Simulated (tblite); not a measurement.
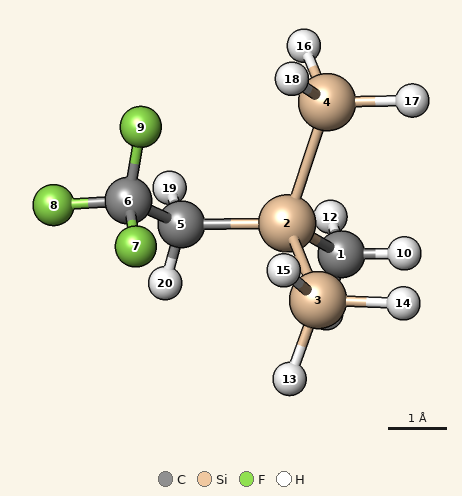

**Figure 1.** The structure as given in the input (ball-and-stick view, seen at a tilt; atoms are numbered from 1 in the order of the input). Bond lengths as drawn: C–C 1.51 Å, C–F 1.35 to 1.36 Å, C–H 1.09 to 1.11 Å, C–Si 1.85 to 1.86 Å, H–Si 1.48 to 1.49 Å and Si–Si 2.29 to 2.30 Å.

**Geometry relaxation, with input and output: C$_{3}$H$_{11}$F$_{3}$Si$_{3}$**

The run: geometry relaxation of C$_{3}$H$_{11}$F$_{3}$Si$_{3}$, SMILES C[Si]([SiH3])([SiH3])CC(F)(F)F. Method and program: GFN2-xTB geometry optimisation, gas phase (tblite 0.8.0).

It belongs to a series of runs on one base structure; here: H on Si replaced by CH2CF3.

Input file:
```
{"job": {"kind": "relax", "xc": "GFN2-xTB", "basis": "xTB"}, "charge": 0, "multiplicity": 1}
C     -1.388300    -1.263000    -1.396100
Si    -0.399600    -0.218000    -0.237800
Si    -1.117400     1.949100    -0.336500
Si    -0.827100    -0.881100     1.919800
C      1.421400    -0.349400    -0.618000
C      2.374900     0.443500     0.237200
F      2.136200     1.770600     0.169400
F      3.656600     0.250200    -0.173000
F      2.320200     0.062800     1.532600
H     -2.471800    -1.199100    -1.171200
H     -1.253900    -0.940600    -2.433200
H     -1.109300    -2.316800    -1.332400
H     -0.798400     2.499700    -1.670200
H     -2.594400     1.992100    -0.153900
H     -0.473000     2.777400     0.711700
H     -0.293200    -2.259400     2.130700
H     -2.291500    -0.900000     2.163800
H     -0.182500     0.032500     2.889500
H      1.712200    -1.401000    -0.573500
H      1.573900    -0.038900    -1.661700
```

The first line tells a small driver script what to run in tblite; the rest is the geometry in Å.

Run as:
```bash
OMP_NUM_THREADS=1 python <driver script> task.json out
```

What the program printed:
```
step      E/eV     max force
  0    -854.26804    1.984
  1    -854.39688    0.881
  2    -854.46179    0.428
  3    -854.48737    0.400
  4    -854.50565    0.405
  5    -854.52344    0.328
  6    -854.54379    0.423
  7    -854.56540    0.446
  8    -854.58247    0.243
  9    -854.59336    0.227
 10    -854.60194    0.225
 11    -854.60937    0.285
 12    -854.61473    0.198
 13    -854.61817    0.112
 14    -854.62011    0.092
 15    -854.62138    0.072
 16    -854.62273    0.110
 17    -854.62463    0.130
 18    -854.62728    0.135
 19    -854.62996    0.134
 20    -854.63165    0.099
 21    -854.63257    0.077
 22    -854.63342    0.069
 23    -854.63458    0.082
 24    -854.63592    0.091
 25    -854.63712    0.081
 26    -854.63811    0.097
 27    -854.63910    0.079
 28    -854.64012    0.068
 29    -854.64086    0.044
 30    -854.64130    0.051
 31    -854.64169    0.056
 32    -854.64234    0.065
 33    -854.64340    0.076
 34    -854.64468    0.079
 35    -854.64563    0.056
 36    -854.64610    0.036
 37    -854.64634    0.033
 38    -854.64659    0.031
 39    -854.64683    0.029
 40    -854.64703    0.029
 41    -854.64720    0.034
 42    -854.64741    0.035
 43    -854.64770    0.048
 44    -854.64806    0.050
 45    -854.64842    0.043
 46    -854.64874    0.041
 47    -854.64902    0.051
 48    -854.64933    0.055
 49    -854.64965    0.052
 50    -854.64991    0.047
 51    -854.65009    0.033
 52    -854.65022    0.040
 53    -854.65036    0.038
 54    -854.65052    0.032
 55    -854.65070    0.028
 56    -854.65091    0.038
 57    -854.65117    0.049
 58    -854.65150    0.049
 59    -854.65188    0.054
 60    -854.65225    0.050
 61    -854.65257    0.051
 62    -854.65286    0.050
 63    -854.65311    0.040
 64    -854.65328    0.031
 65    -854.65336    0.025
 66    -854.65340    0.019
 67    -854.65344    0.015
 68    -854.65346    0.011
 69    -854.65348    0.008
```

Trajectory as extended XYZ (Å, eV, eV/Å), 5 of the 70 frames kept, from step=0 to step=69:
```
20
Properties=species:S:1:pos:R:3:forces:R:3 step=0 energy=-854.26804
C    -1.3883   -1.2630   -1.3961   -0.9040  -0.8090  -1.0040
Si   -0.3996   -0.2180   -0.2378   -0.6990   0.9590   1.5900
Si   -1.1174    1.9491   -0.3365   -0.1770   0.7900  -0.1920
Si   -0.8271   -0.8811    1.9198    0.1160  -0.5490   0.6220
C     1.4214   -0.3494   -0.6180    1.0300  -0.2680  -0.8560
C     2.3749    0.4435    0.2372   -0.2790  -0.5250  -0.4780
F     2.1362    1.7706    0.1694    0.2260  -0.3850   0.2600
F     3.6566    0.2502   -0.1730   -0.3340   0.2630   0.3410
F     2.3202    0.0628    1.5326    0.1470   0.3920  -0.3180
H    -2.4718   -1.1991   -1.1712    0.7190  -0.0020  -0.1140
H    -1.2539   -0.9406   -2.4332   -0.1190  -0.1930   0.1080
H    -1.1093   -2.3168   -1.3324   -0.1070   0.0850  -0.1260
H    -0.7984    2.4997   -1.6702   -0.1320   0.1550   0.2040
H    -2.5944    1.9921   -0.1539    0.4230   0.0630  -0.0490
H    -0.4730    2.7774    0.7117   -0.2660  -0.1400  -0.3180
H    -0.2932   -2.2594    2.1307   -0.2280   0.3620   0.1420
H    -2.2915   -0.9000    2.1638    0.3760  -0.0160   0.0080
H    -0.1825    0.0325    2.8895   -0.2370  -0.2690  -0.1400
H     1.7122   -1.4010   -0.5735    0.2400   0.0650   0.0970
H     1.5739   -0.0389   -1.6617    0.2050   0.0210   0.2220
20
Properties=species:S:1:pos:R:3:forces:R:3 step=17 energy=-854.62463
C    -1.3644   -1.2743   -1.4153    0.0120   0.0050   0.0070
Si   -0.4300   -0.1707   -0.1587    0.0830   0.0470   0.0550
Si   -1.1121    2.0525   -0.4037   -0.0460   0.1210  -0.0120
Si   -0.7933   -0.9689    2.0091   -0.0280  -0.0370   0.1140
C     1.4346   -0.3960   -0.6850   -0.0240   0.0170   0.0330
C     2.3496    0.3976    0.1861   -0.0080   0.0250   0.0240
F     2.0950    1.7208    0.1530   -0.0240   0.0240  -0.0440
F     3.6518    0.2743   -0.1427   -0.0190  -0.0270  -0.0280
F     2.2730    0.0518    1.4865   -0.0150  -0.0510   0.0120
H    -2.4267   -1.2224   -1.2094   -0.0850   0.0110   0.0240
H    -1.2254   -0.9586   -2.4435    0.0550   0.0460  -0.0650
H    -1.0814   -2.3196   -1.3565    0.0680  -0.0610   0.0260
H    -0.8491    2.6983   -1.6944    0.0240  -0.0380  -0.0050
H    -2.5686    2.0973   -0.2131    0.0210  -0.0210  -0.0260
H    -0.5342    2.9072    0.6336    0.0060  -0.0090  -0.0190
H    -0.3222   -2.3238    2.3141    0.0240  -0.0010  -0.0380
H    -2.2433   -0.9789    2.2453    0.0130  -0.0170  -0.0270
H    -0.2184   -0.0734    3.0129    0.0090  -0.0150  -0.0110
H     1.7525   -1.4360   -0.6120   -0.0360  -0.0050  -0.0150
H     1.6074   -0.0665   -1.7093   -0.0300  -0.0140  -0.0070
20
Properties=species:S:1:pos:R:3:forces:R:3 step=34 energy=-854.64468
C    -1.3342   -1.2483   -1.3861   -0.0430  -0.0040  -0.0080
Si   -0.4585   -0.1256   -0.0982    0.0200  -0.0270  -0.0230
Si   -1.1133    2.0977   -0.4266   -0.0120   0.0230   0.0000
Si   -0.7864   -0.9999    2.0484    0.0210  -0.0250  -0.0130
C     1.3822   -0.3904   -0.6714    0.0380   0.0210   0.0140
C     2.3316    0.3879    0.1756   -0.0210  -0.0350  -0.0310
F     2.0944    1.7166    0.1410    0.0290  -0.0610   0.0020
F     3.6242    0.2377   -0.1815   -0.0460   0.0240   0.0190
F     2.2727    0.0417    1.4792    0.0080   0.0200  -0.0520
H    -2.4094   -1.2373   -1.2314    0.0300   0.0040   0.0050
H    -1.1525   -0.9135   -2.4062   -0.0040  -0.0490   0.0540
H    -1.0082   -2.2848   -1.3134   -0.0160   0.0690  -0.0300
H    -0.7842    2.6552   -1.7441   -0.0030  -0.0090   0.0270
H    -2.5749    2.1479   -0.2904    0.0150   0.0110  -0.0300
H    -0.5622    2.9952    0.5894    0.0020  -0.0150  -0.0320
H    -0.2601   -2.3536    2.2566    0.0040   0.0150  -0.0030
H    -2.2322   -1.0656    2.2785   -0.0420  -0.0270   0.0090
H    -0.2313   -0.1399    3.0907    0.0220   0.0010   0.0090
H     1.6724   -1.4408   -0.6078   -0.0090   0.0750   0.0060
H     1.5250   -0.0695   -1.7051    0.0080  -0.0100   0.0780
20
Properties=species:S:1:pos:R:3:forces:R:3 step=52 energy=-854.65022
C    -1.3552   -1.2332   -1.3656   -0.0060   0.0020   0.0030
Si   -0.4793   -0.1109   -0.0780    0.0260  -0.0270  -0.0140
Si   -1.1118    2.1099   -0.4633    0.0000   0.0110   0.0000
Si   -0.7795   -1.0391    2.0510    0.0020   0.0010   0.0120
C     1.3643   -0.3704   -0.6446   -0.0050  -0.0090  -0.0090
C     2.3320    0.3973    0.1883   -0.0120  -0.0060  -0.0120
F     2.1152    1.7281    0.1543   -0.0090  -0.0100   0.0010
F     3.6152    0.2286   -0.1924    0.0010   0.0130   0.0200
F     2.2920    0.0560    1.4926   -0.0110  -0.0010  -0.0170
H    -2.4289   -1.2218   -1.2092   -0.0100   0.0020   0.0020
H    -1.1729   -0.9042   -2.3854   -0.0070   0.0030   0.0010
H    -1.0290   -2.2678   -1.2963   -0.0040   0.0020   0.0060
H    -0.7324    2.6304   -1.7814    0.0130  -0.0050   0.0020
H    -2.5748    2.2006   -0.3868    0.0060  -0.0050   0.0000
H    -0.5643    3.0149    0.5455   -0.0040   0.0110  -0.0020
H    -0.2064   -2.3790    2.2205    0.0120   0.0040  -0.0110
H    -2.2186   -1.1692    2.3084    0.0020   0.0020  -0.0080
H    -0.2254   -0.1868    3.1012    0.0000   0.0000   0.0100
H     1.6497   -1.4203   -0.5846    0.0030  -0.0020   0.0140
H     1.5051   -0.0526   -1.6774    0.0050   0.0140   0.0020
20
Properties=species:S:1:pos:R:3:forces:R:3 step=69 energy=-854.65348
C    -1.3911   -1.2193   -1.3428    0.0050   0.0020   0.0010
Si   -0.4764   -0.1080   -0.0729    0.0010  -0.0060   0.0010
Si   -1.0864    2.1147   -0.4904   -0.0030   0.0050  -0.0010
Si   -0.7513   -1.0632    2.0488   -0.0010  -0.0010   0.0000
C     1.3649   -0.3702   -0.6445   -0.0020   0.0010   0.0020
C     2.3132    0.4064    0.2015    0.0000  -0.0010  -0.0010
F     2.0806    1.7347    0.1680   -0.0020  -0.0010  -0.0070
F     3.6047    0.2561   -0.1561    0.0020   0.0010   0.0010
F     2.2560    0.0627    1.5047    0.0010  -0.0060  -0.0020
H    -2.4611   -1.1883   -1.1628    0.0060   0.0000  -0.0020
H    -1.2254   -0.8945   -2.3667   -0.0040   0.0000   0.0000
H    -1.0817   -2.2591   -1.2775   -0.0020   0.0010   0.0020
H    -0.6560    2.6042   -1.8052    0.0030   0.0000   0.0030
H    -2.5506    2.2103   -0.4647    0.0000   0.0000  -0.0030
H    -0.5719    3.0435    0.5139   -0.0020  -0.0030   0.0060
H    -0.1313   -2.3872    2.1792    0.0010   0.0070   0.0030
H    -2.1866   -1.2439    2.2965    0.0040  -0.0030   0.0010
H    -0.2253   -0.2225    3.1227   -0.0050   0.0010  -0.0040
H     1.6579   -1.4177   -0.5796   -0.0030   0.0020   0.0000
H     1.5125   -0.0481   -1.6750    0.0000   0.0000   0.0020
```

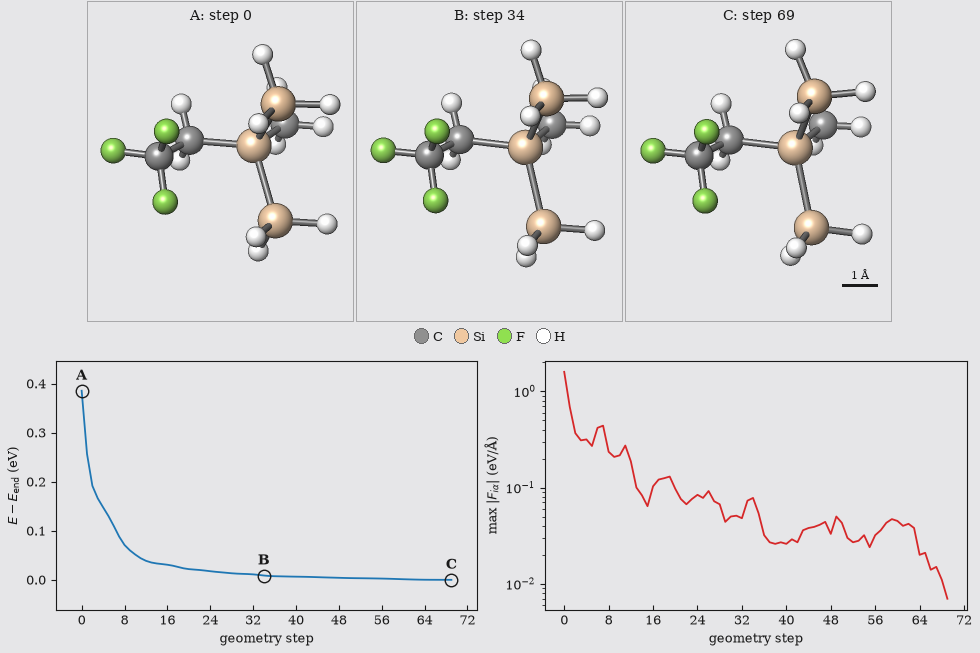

**Figure 2.** Frames of the relaxation (ball-and-stick view, seen at a tilt) above the curves, on which the letters mark them (steps are counted from 0).

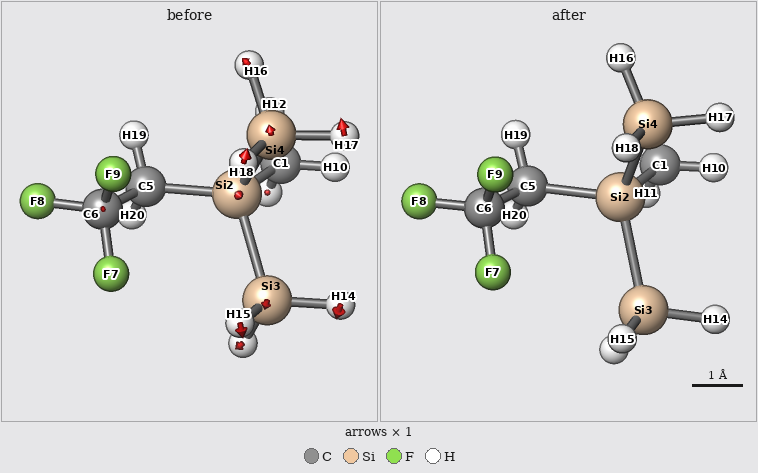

**Figure 3.** Before (left) and after (right) the relaxation, at one scale (ball-and-stick view, seen at a tilt). The red arrows give the displacements, at true length. The largest moves after the best rigid fit, 0.38 Å, are those of H14 and H17. By element the largest moves are H 0.38 Å, Si 0.24 Å, C 0.08 Å, F 0.07 Å. Among the contacts that change: Si2–C5 1.865 → 1.946 Å, C1–Si2 1.847 → 1.919 Å, Si2–Si3 2.285 → 2.342 Å, Si2–Si4 2.297 → 2.343 Å. Among the angles that change: Si3–Si2–Si4 104.8° → 121.2°, C1–Si2–C5 110.8° → 100.3°, Si2–C5–C6 117.7° → 111.4°. After 69 geometry steps the energy has fallen by 0.385 eV. The largest force component goes from 1.6 to 0.007 eV/Å. (Atoms are counted from 1 in the order of the input.)

Results in brief:

| quantity | value |
| --- | --- |
| outcome | converged |
| total energy | −854.6535 eV |
| hardware | 1 CPU thread, shared host |
| wall time | 0.76 s |
| peak memory | 0.18 GiB |

Hardware used: one thread of Arm Neoverse V1. The machine was shared with other jobs.
